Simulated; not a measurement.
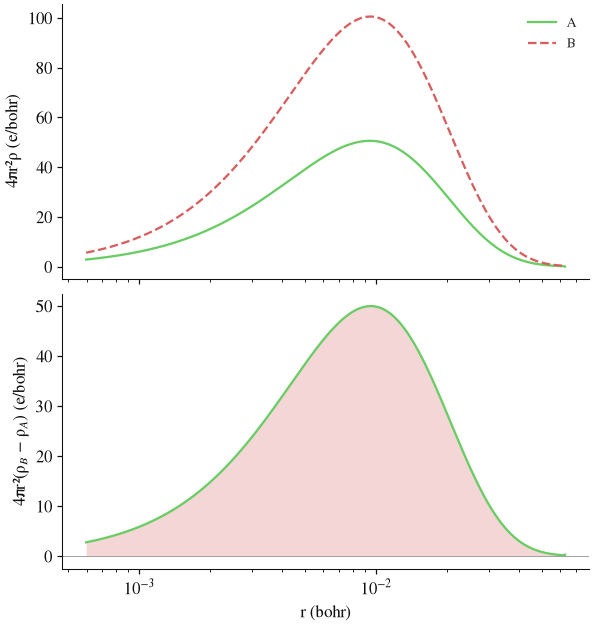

Two charge states of polonium were computed: Po⁸²⁺ in 1s2; Po⁸³⁺ in 1s1 (high spin). Computed with the in-house radial solver: scalar-relativistic Kohn-Sham, PBE, spin-polarised, spherical densities, finite nucleus.

The plot shows both radial densities and the radial density of run B less that of run A; on the logarithmic r axis, areas aren't charges.

Assign A and B and describe the change of the density.

Answer. A is Po⁸³⁺ in 1s1 (high spin); B is Po⁸²⁺ in 1s2. B holds 1.0 electrons more than A where the difference is positive (most at r = 0.0095 bohr) and hardly less anywhere, a net change of +1. The energy of B less that of A is −105.5 keV.

Of two timed runs behind this, the shorter took 0.05 s of wall time and the longer 0.06 s, on one thread (processor not recorded).
